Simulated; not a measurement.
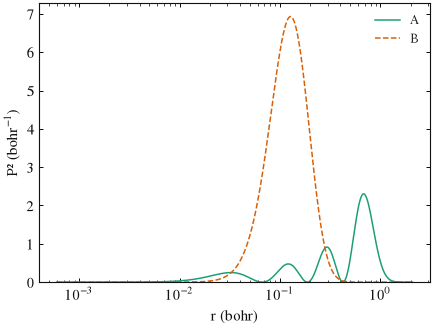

The polonium ion Po³²⁺; electrons: [Kr] 4d10 5s2 5p4. The calculation used the in-house radial solver at this level: scalar-relativistic Kohn-Sham, SCAN, spin-unpolarised, spherical densities, finite nucleus.

```
Z 84
configuration [Kr] 4d10 5s2 5p4
relativity scalar-relativistic
functional scan,scan
spin unpolarised
nucleus finite rms 5.5628 fm
c 137.035999084
```

The run was one of a batch (task.json lists them), launched with:
```bash
python run_ks.py task.json out
```

The plot shows the radial probability densities P² of 3d and 5p.

Which curve belongs to which orbital?

A is 5p; B is 3d. 3d: outer maximum at 0.128 bohr, ⟨r⟩ = 0.154 bohr, 0 nodes, eigenvalue −3990 eV; 5p: outer maximum at 0.683 bohr, ⟨r⟩ = 0.678 bohr, 3 nodes, eigenvalue −968.8 eV.

Run time: the run behind this needed 0.15 s of wall time on one thread of Arm Neoverse N1. The host was shared, so the time is rough.
